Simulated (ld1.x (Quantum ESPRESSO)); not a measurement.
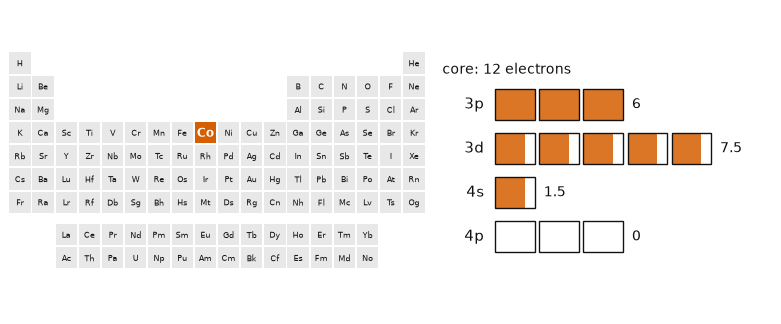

*Left, the place of cobalt in the periodic table; right, the valence shells of the reference configuration: a box for each of the 2l + 1 orbitals, shaded by the share of the shell that is filled, with the electron count at the right.*

**Pseudopotential generation for Co (part 1 of 2)**

- system: cobalt (Co, Z = 27), core [Ne] 3s2, reference valence 3p6 3d7.5 4s1.5 4p0, valence charge 15.
- method: TM potential, revPBE, fully relativistic, made with ld1.x (Quantum ESPRESSO) 7.5

### The program's output
```
     Program LD1 v.7.5
     --------------------------- All-electron run ----------------------------

     Co
     dirac relativistic calculation

     atomic number is 27.00
     dft =REVPBE   lsd =0 sic =0 latt =0  beta=0.20 tr2=1.0E-14
     Exchange-correlation= REVPBE
                           (   1   4   4   4   0   0   0)
     mesh =1193 r(mesh) =  99.89935 a.u. xmin = -7.00 dx = 0.01250
     1 Ry =  13.60569312 eV, c = 137.03599908

     n l j   nl                  e(Ry)          e(Ha)          e(eV)
     Spin orbit split results
     1 0 0.5 1S 1( 2.00)      -557.8126      -278.9063     -7589.4267
     2 0 0.5 2S 1( 2.00)       -65.8495       -32.9247      -895.9280
     2 1 0.5 2P 1( 2.00)       -57.0828       -28.5414      -776.6514
     2 1 1.5 2P 1( 4.00)       -55.9933       -27.9966      -761.8273
     3 0 0.5 3S 1( 2.00)        -7.3368        -3.6684       -99.8220
     3 1 0.5 3P 1( 2.00)        -4.7272        -2.3636       -64.3166
     3 1 1.5 3P 1( 4.00)        -4.5922        -2.2961       -62.4805
     3 2 1.5 3D 1( 3.00)        -0.4475        -0.2238        -6.0890
     3 2 2.5 3D 1( 4.50)        -0.4341        -0.2171        -5.9063
     4 0 0.5 4S 1( 1.50)        -0.3536        -0.1768        -4.8107
     4 1 0.5 4P 1( 0.00)        -0.0753        -0.0377        -1.0248
     4 1 1.5 4P 1( 0.00)        -0.0727        -0.0363        -0.9887
     Averaged results
     1 0     1S 1( 2.00)      -557.8126      -278.9063     -7589.4267
     2 0     2S 1( 2.00)       -65.8495       -32.9247      -895.9280
     2 1     2P 1( 6.00)       -56.3565       -28.1782      -766.7687
     3 0     3S 1( 2.00)        -7.3368        -3.6684       -99.8220
     3 1     3P 1( 6.00)        -4.6372        -2.3186       -63.0925
     3 2     3D 1( 7.50)        -0.4395        -0.2197        -5.9794
     4 0     4S 1( 1.50)        -0.3536        -0.1768        -4.8107
     4 1     4P 1( 0.00)        -0.0736        -0.0368        -1.0008

     final scf error:  9.7E-15 reached in  28 iterations

     Etot =   -2786.717965 Ry,   -1393.358982 Ha,  -37915.229448 eV

     Ekin =    2828.545979 Ry,    1414.272990 Ha,   38484.328580 eV
     Encl =   -6686.180588 Ry,   -3343.090294 Ha,  -90970.121245 eV
     Eh   =    1190.152002 Ry,     595.076001 Ha,   16192.842908 eV
     Exc  =    -119.235358 Ry,     -59.617679 Ha,   -1622.279691 eV

     normalization and overlap integrals

     s(1S/1S) =  1.000000  <r> =   0.0562  <r2> =    0.0042  r(max) =   0.0366
     s(2S/2S) =  1.000000  <r> =   0.2552  <r2> =    0.0769  r(max) =   0.2131
     s(2P/2P) =  1.000000  <r> =   0.2228  <r2> =    0.0611  r(max) =   0.1702
     s(2P/2P) =  1.000000  <r> =   0.2259  <r2> =    0.0627  r(max) =   0.1723
     s(3S/3S) =  1.000000  <r> =   0.7753  <r2> =    0.6947  r(max) =   0.6731
     s(3P/3P) =  1.000000  <r> =   0.8128  <r2> =    0.7810  r(max) =   0.6731
     s(3P/3P) =  1.000000  <r> =   0.8227  <r2> =    0.8003  r(max) =   0.6816
     s(3D/3D) =  1.000000  <r> =   1.1176  <r2> =    1.7363  r(max) =   0.6731
     s(3D/3D) =  1.000000  <r> =   1.1269  <r2> =    1.7691  r(max) =   0.6731
     s(4S/4S) =  1.000000  <r> =   3.0118  <r2> =   10.6652  r(max) =   2.3790
     s(4P/4P) =  1.000000  <r> =   4.8827  <r2> =   29.2797  r(max) =   3.4614
     s(4P/4P) =  1.000000  <r> =   4.9575  <r2> =   30.1704  r(max) =   3.5049

     ------------------------ End of All-electron run ------------------------

     --------------------- Generating NC pseudopotential ---------------------

      Generating local pot.: lloc=1, j= 0.50, matching radius rcloc =   1.2500

      Generating local pot.: lloc=1, j= 1.50, matching radius rcloc =   1.2500

     Fully relativistic calculation: |psi|^2

     Wfc 4S LC norm =  0.99997098 SC norm =  0.00002577 missing  0.00000325

     Wfc 3D LC norm =  0.99979526 SC norm =  0.00020472 missing  0.00000002

     Wfc 3D LC norm =  0.99979735 SC norm =  0.00019869 missing  0.00000397

      Wfc   4S  rcut= 1.698  Using Troullier-Martins method

      Wfc   3D  rcut= 0.909  Using Troullier-Martins method

      Wfc   3D  rcut= 0.909  Using Troullier-Martins method

     ------------------- End of pseudopotential generation -------------------

     --------------------------- All-electron run ----------------------------

     Co
     dirac relativistic calculation

     atomic number is 27.00
     dft =REVPBE   lsd =0 sic =0 latt =0  beta=0.20 tr2=1.0E-14
     Exchange-correlation= REVPBE
                           (   1   4   4   4   0   0   0)
     mesh =1193 r(mesh) =  99.89935 a.u. xmin = -7.00 dx = 0.01250
     1 Ry =  13.60569312 eV, c = 137.03599908

     n l j   nl                  e(Ry)          e(Ha)          e(eV)
     Spin orbit split results
     1 0 0.5 1S 1( 2.00)      -557.8126      -278.9063     -7589.4267
     2 0 0.5 2S 1( 2.00)       -65.8495       -32.9247      -895.9280
     2 1 0.5 2P 1( 2.00)       -57.0828       -28.5414      -776.6514
     2 1 1.5 2P 1( 4.00)       -55.9933       -27.9966      -761.8273
     3 0 0.5 3S 1( 2.00)        -7.3368        -3.6684       -99.8220
     3 1 0.5 3P 1( 2.00)        -4.7272        -2.3636       -64.3166
     3 1 1.5 3P 1( 4.00)        -4.5922        -2.2961       -62.4805
     3 2 1.5 3D 1( 3.00)        -0.4475        -0.2238        -6.0890
     3 2 2.5 3D 1( 4.50)        -0.4341        -0.2171        -5.9063
     4 0 0.5 4S 1( 1.50)        -0.3536        -0.1768        -4.8107
     4 1 0.5 4P 1( 0.00)        -0.0753        -0.0377        -1.0248
     4 1 1.5 4P 1( 0.00)        -0.0727        -0.0363        -0.9887
     Averaged results
     1 0     1S 1( 2.00)      -557.8126      -278.9063     -7589.4267
     2 0     2S 1( 2.00)       -65.8495       -32.9247      -895.9280
     2 1     2P 1( 6.00)       -56.3565       -28.1782      -766.7687
     3 0     3S 1( 2.00)        -7.3368        -3.6684       -99.8220
     3 1     3P 1( 6.00)        -4.6372        -2.3186       -63.0925
     3 2     3D 1( 7.50)        -0.4395        -0.2197        -5.9794
     4 0     4S 1( 1.50)        -0.3536        -0.1768        -4.8107
     4 1     4P 1( 0.00)        -0.0736        -0.0368        -1.0008

     final scf error:  9.7E-15 reached in  28 iterations

     Etot =   -2786.717965 Ry,   -1393.358982 Ha,  -37915.229448 eV

     Ekin =    2828.545979 Ry,    1414.272990 Ha,   38484.328580 eV
     Encl =   -6686.180588 Ry,   -3343.090294 Ha,  -90970.121245 eV
     Eh   =    1190.152002 Ry,     595.076001 Ha,   16192.842908 eV
     Exc  =    -119.235358 Ry,     -59.617679 Ha,   -1622.279691 eV

     normalization and overlap integrals

     s(1S/1S) =  1.000000  <r> =   0.0562  <r2> =    0.0042  r(max) =   0.0366
     s(2S/2S) =  1.000000  <r> =   0.2552  <r2> =    0.0769  r(max) =   0.2131
     s(2P/2P) =  1.000000  <r> =   0.2228  <r2> =    0.0611  r(max) =   0.1702
     s(2P/2P) =  1.000000  <r> =   0.2259  <r2> =    0.0627  r(max) =   0.1723
     s(3S/3S) =  1.000000  <r> =   0.7753  <r2> =    0.6947  r(max) =   0.6731
     s(3P/3P) =  1.000000  <r> =   0.8128  <r2> =    0.7810  r(max) =   0.6731
     s(3P/3P) =  1.000000  <r> =   0.8227  <r2> =    0.8003  r(max) =   0.6816
     s(3D/3D) =  1.000000  <r> =   1.1176  <r2> =    1.7363  r(max) =   0.6731
     s(3D/3D) =  1.000000  <r> =   1.1269  <r2> =    1.7691  r(max) =   0.6731
     s(4S/4S) =  1.000000  <r> =   3.0118  <r2> =   10.6652  r(max) =   2.3790
     s(4P/4P) =  1.000000  <r> =   4.8827  <r2> =   29.2797  r(max) =   3.4614
     s(4P/4P) =  1.000000  <r> =   4.9575  <r2> =   30.1704  r(max) =   3.5049

     ------------------------ End of All-electron run ------------------------

     Computing logarithmic derivative in   1.84123
     Message from routine run_pseudo:
     Warning: convergence not achieved
     Computing logarithmic derivative in   1.84123
     Computing the partial wave expansion
     R is outside the sphere for l=    0 j= 0.50
       no projector for channel:   1
       no projector for channel:   1
     R is outside the sphere for l=    2 j= 1.50
     R is outside the sphere for l=    2 j= 2.50

     ---------------------- Testing the pseudopotential ----------------------

     Co
     dirac relativistic calculation

     atomic number is 27.00   valence charge is 15.00
     dft =REVPBE   lsd =0 sic =0 latt =0  beta=0.20 tr2=1.0E-14
     mesh =1193 r(mesh) =  99.89935 xmin = -7.00 dx = 0.01250

     n l  j  nl             e AE (Ry)       e PS (Ry)    De AE-PS (Ry)
     2 1 0.5 3P   1( 2.00)       -4.72718       -4.63676       -0.09042  !
     2 1 1.5 3P   1( 4.00)       -4.59223       -4.63676        0.04453  !
     3 2 1.5 3D   1( 3.00)       -0.44754       -0.44737       -0.00017
     3 2 2.5 3D   1( 4.50)       -0.43411       -0.43418        0.00007
     1 0 0.5 4S   1( 1.50)       -0.35358       -0.35358       -0.00000
     3 1 0.5 4P   1( 0.00)       -0.07532       -0.07434       -0.00099
     3 1 1.5 4P   1( 0.00)       -0.07267       -0.07434        0.00167

     eps = 1.2E-11  iter =201

     Etot =   -2786.717965 Ry,   -1393.358982 Ha,  -37915.229448 eV
     Etotps =  -213.820511 Ry,    -106.910256 Ha,   -2909.176262 eV

     Ekin =     157.676478 Ry,      78.838239 Ha,    2145.297768 eV
     Encl =    -504.623087 Ry,    -252.311543 Ha,   -6865.746861 eV
     Ehrt =     189.399454 Ry,      94.699727 Ha,    2576.910848 eV
     Ecxc =     -24.248980 Ry,     -12.124490 Ha,    -329.924181 eV
     Epseu=     -32.024376 Ry,     -16.012188 Ha,    -435.713837 eV

     ---------------------- End of pseudopotential test ----------------------
```

### Output of the test run (extracts)
```
     ---------------------- Testing the pseudopotential ----------------------

     Co
     dirac relativistic calculation

     atomic number is 27.00   valence charge is 15.00
     dft =REVPBE   lsd =0 sic =0 latt =0  beta=0.20 tr2=1.0E-14
     mesh =1193 r(mesh) =  99.89935 xmin = -7.00 dx = 0.01250

     n l  j  nl             e AE (Ry)       e PS (Ry)    De AE-PS (Ry)
     2 1 0.5 3P   1( 2.00)       -4.72718       -4.63676       -0.09042  !
     2 1 1.5 3P   1( 4.00)       -4.59223       -4.63676        0.04453  !
     3 2 1.5 3D   1( 3.00)       -0.44754       -0.44737       -0.00017
     3 2 2.5 3D   1( 4.50)       -0.43411       -0.43418        0.00007
     1 0 0.5 4S   1( 1.50)       -0.35358       -0.35358       -0.00000
     3 1 0.5 4P   1( 0.00)       -0.07532       -0.07434       -0.00099
     3 1 1.5 4P   1( 0.00)       -0.07267       -0.07434        0.00167

     eps = 8.7E-12  iter =201

     Etot =   -2786.717965 Ry,   -1393.358982 Ha,  -37915.229448 eV
     Etotps =  -213.820511 Ry,    -106.910256 Ha,   -2909.176262 eV

     Ekin =     157.676478 Ry,      78.838239 Ha,    2145.297768 eV
     Encl =    -504.623087 Ry,    -252.311543 Ha,   -6865.746861 eV
     Ehrt =     189.399454 Ry,      94.699727 Ha,    2576.910848 eV
     Ecxc =     -24.248980 Ry,     -12.124490 Ha,    -329.924181 eV
     Epseu=     -32.024376 Ry,     -16.012188 Ha,    -435.713837 eV

     ---------------------- End of pseudopotential test ----------------------

     ---------------------- Testing the pseudopotential ----------------------

     Co
     dirac relativistic calculation

     atomic number is 27.00   valence charge is 15.00
     dft =REVPBE   lsd =0 sic =0 latt =0  beta=0.20 tr2=1.0E-14
     mesh =1193 r(mesh) =  99.89935 xmin = -7.00 dx = 0.01250

     n l  j  nl             e AE (Ry)       e PS (Ry)    De AE-PS (Ry)
     2 1 0.5 3P   1( 2.00)       -4.91380       -4.82660       -0.08720  !
     2 1 1.5 3P   1( 4.00)       -4.77781       -4.82660        0.04879  !
     3 2 1.5 3D   1( 2.80)       -0.60720       -0.60940        0.00220
     3 2 2.5 3D   1( 4.20)       -0.59308       -0.59549        0.00241
     1 0 0.5 4S   1( 2.00)       -0.39703       -0.39610       -0.00093
     3 1 0.5 4P   1( 0.00)       -0.09406       -0.09321       -0.00085
     3 1 1.5 4P   1( 0.00)       -0.09073       -0.09321        0.00248

     eps = 3.5E-12  iter =201

     Etot =   -2786.646929 Ry,   -1393.323465 Ha,  -37914.262959 eV
     Etotps =  -213.748743 Ry,    -106.874372 Ha,   -2908.199805 eV
     dEtot_ae =       0.071036 Ry
     dEtot_ps =       0.071768 Ry,   Delta E=      -0.000733 Ry

     Ekin =     155.692471 Ry,      77.846236 Ha,    2118.303986 eV
     Encl =    -501.194514 Ry,    -250.597257 Ha,   -6819.098751 eV
     Ehrt =     186.938579 Ry,      93.469289 Ha,    2543.428938 eV
     Ecxc =     -24.000927 Ry,     -12.000464 Ha,    -326.549250 eV
     Epseu=     -31.184352 Ry,     -15.592176 Ha,    -424.284728 eV

     ---------------------- End of pseudopotential test ----------------------

     ---------------------- Testing the pseudopotential ----------------------

     Co
     dirac relativistic calculation

     atomic number is 27.00   valence charge is 15.00
     dft =REVPBE   lsd =0 sic =0 latt =0  beta=0.20 tr2=1.0E-14
     mesh =1193 r(mesh) =  99.89935 xmin = -7.00 dx = 0.01250

     n l  j  nl             e AE (Ry)       e PS (Ry)    De AE-PS (Ry)
     2 1 0.5 3P   1( 2.00)       -5.56062       -5.46964       -0.09098  !
     2 1 1.5 3P   1( 4.00)       -5.42490       -5.46964        0.04475  !
     3 2 1.5 3D   1( 2.80)       -1.24852       -1.24790       -0.00062
     3 2 2.5 3D   1( 4.20)       -1.23423       -1.23385       -0.00038
     1 0 0.5 4S   1( 1.00)       -0.92802       -0.92707       -0.00095
     3 1 0.5 4P   1( 0.00)       -0.54654       -0.54431       -0.00223
     3 1 1.5 4P   1( 0.00)       -0.54006       -0.54431        0.00425

     eps = 6.3E-13  iter =201

     Etot =   -2785.990365 Ry,   -1392.995183 Ha,  -37905.329953 eV
     Etotps =  -213.093195 Ry,    -106.546598 Ha,   -2899.280623 eV
     dEtot_ae =       0.727599 Ry
     dEtot_ps =       0.727316 Ry,   Delta E=       0.000283 Ry

     Ekin =     156.543336 Ry,      78.271668 Ha,    2129.880589 eV
     Encl =    -491.817589 Ry,    -245.908794 Ha,   -6691.519187 eV
     Ehrt =     177.704622 Ry,      88.852311 Ha,    2417.794548 eV
     Ecxc =     -23.645770 Ry,     -11.822885 Ha,    -321.717089 eV
     Epseu=     -31.877794 Ry,     -15.938897 Ha,    -433.719483 eV

     ---------------------- End of pseudopotential test ----------------------

     ---------------------- Testing the pseudopotential ----------------------

     Co
     dirac relativistic calculation

     atomic number is 27.00   valence charge is 15.00
     dft =REVPBE   lsd =0 sic =0 latt =0  beta=0.20 tr2=1.0E-14
     mesh =1193 r(mesh) =  99.89935 xmin = -7.00 dx = 0.01250

     n l  j  nl             e AE (Ry)       e PS (Ry)    De AE-PS (Ry)
     2 1 0.5 3P   1( 2.00)       -6.31260       -6.21648       -0.09612  !
     2 1 1.5 3P   1( 4.00)       -6.17708       -6.21648        0.03940  !
     3 2 1.5 3D   1( 2.80)       -1.98901       -1.98461       -0.00440
     3 2 2.5 3D   1( 4.20)       -1.97446       -1.97035       -0.00411
     1 0 0.5 4S   1( 0.00)       -1.52773       -1.52746       -0.00027
     3 1 0.5 4P   1( 0.00)       -1.08139       -1.07763       -0.00375
     3 1 1.5 4P   1( 0.00)       -1.07183       -1.07763        0.00580  !

     eps = 6.7E-15  iter = 19

     Etot =   -2784.768836 Ry,   -1392.384418 Ha,  -37888.710198 eV
     Etotps =  -211.872316 Ry,    -105.936158 Ha,   -2882.669712 eV
     dEtot_ae =       1.949129 Ry
     dEtot_ps =       1.948195 Ry,   Delta E=       0.000933 Ry

     Ekin =     157.719343 Ry,      78.859672 Ha,    2145.880986 eV
     Encl =    -480.970490 Ry,    -240.485245 Ha,   -6543.936886 eV
     Ehrt =     167.663473 Ry,      83.831737 Ha,    2281.177766 eV
     Ecxc =     -23.282143 Ry,     -11.641071 Ha,    -316.769689 eV
     Epseu=     -33.002500 Ry,     -16.501250 Ha,    -449.021889 eV

     ---------------------- End of pseudopotential test ----------------------

     ---------------------- Testing the pseudopotential ----------------------

     Co
     dirac relativistic calculation

     atomic number is 27.00   valence charge is 15.00
     dft =REVPBE   lsd =0 sic =0 latt =0  beta=0.20 tr2=1.0E-14
     mesh =1193 r(mesh) =  99.89935 xmin = -7.00 dx = 0.01250

     n l  j  nl             e AE (Ry)       e PS (Ry)    De AE-PS (Ry)
     2 1 0.5 3P   1( 2.00)       -5.15590       -5.06195       -0.09394  !
     2 1 1.5 3P   1( 4.00)       -5.02231       -5.06195        0.03964  !
     3 2 1.5 3D   1( 3.20)       -0.89867       -0.89670       -0.00197
     3 2 2.5 3D   1( 4.80)       -0.88570       -0.88402       -0.00168
     1 0 0.5 4S   1( 0.00)       -0.80926       -0.81183        0.00257
     3 1 0.5 4P   1( 0.00)       -0.46822       -0.46663       -0.00159
     3 1 1.5 4P   1( 0.00)       -0.46312       -0.46663        0.00352

     eps = 2.1E-15  iter = 18

     Etot =   -2786.181693 Ry,   -1393.090847 Ha,  -37907.933102 eV
     Etotps =  -213.282055 Ry,    -106.641027 Ha,   -2901.850185 eV
     dEtot_ae =       0.536271 Ry
     dEtot_ps =       0.538457 Ry,   Delta E=      -0.002185 Ry

     Ekin =     160.572116 Ry,      80.286058 Ha,    2184.694932 eV
     Encl =    -499.103805 Ry,    -249.551903 Ha,   -6790.653212 eV
     Ehrt =     183.009817 Ry,      91.504909 Ha,    2489.975409 eV
     Ecxc =     -24.207427 Ry,     -12.103713 Ha,    -329.358820 eV
     Epseu=     -33.552755 Ry,     -16.776378 Ha,    -456.508494 eV

     ---------------------- End of pseudopotential test ----------------------

     ---------------------- Testing the pseudopotential ----------------------

     Co
     dirac relativistic calculation

     atomic number is 27.00   valence charge is 15.00
     dft =REVPBE   lsd =0 sic =0 latt =0  beta=0.20 tr2=1.0E-14
     mesh =1193 r(mesh) =  99.89935 xmin = -7.00 dx = 0.01250

     n l  j  nl             e AE (Ry)       e PS (Ry)    De AE-PS (Ry)
     2 1 0.5 3P   1( 2.00)       -5.67679       -5.57953       -0.09726  !
     2 1 1.5 3P   1( 4.00)       -5.54115       -5.57953        0.03838  !
     3 2 1.5 3D   1( 2.80)       -1.35949       -1.35384       -0.00565  !
     3 2 2.5 3D   1( 4.20)       -1.34509       -1.33973       -0.00536  !
     1 0 0.5 4S   1( 0.00)       -0.99543       -0.99452       -0.00092
     3 1 0.5 4P   1( 0.33)       -0.60293       -0.59982       -0.00312
     3 1 1.5 4P   1( 0.67)       -0.59597       -0.59982        0.00384

     eps = 2.1E-15  iter = 14

     Etot =   -2785.598445 Ry,   -1392.799223 Ha,  -37899.997609 eV
     Etotps =  -212.704053 Ry,    -106.352027 Ha,   -2893.986074 eV
     dEtot_ae =       1.119520 Ry
     dEtot_ps =       1.116458 Ry,   Delta E=       0.003061 Ry

     Ekin =     157.701142 Ry,      78.850571 Ha,    2145.633348 eV
     Encl =    -490.409380 Ry,    -245.204690 Ha,   -6672.359532 eV
     Ehrt =     176.212456 Ry,      88.106228 Ha,    2397.492598 eV
     Ecxc =     -23.571032 Ry,     -11.785516 Ha,    -320.700228 eV
     Epseu=     -32.637239 Ry,     -16.318620 Ha,    -444.052259 eV

     ---------------------- End of pseudopotential test ----------------------
```

(Continued in part 2.) Outcome of the run: generated, with a ghost state; no spin-orbit splitting in 3p; the pseudo-atom misses its reference levels by up to 1.23 eV (3p).

The calculation behind this needed 6.2 s of wall time on one thread (processor not recorded).
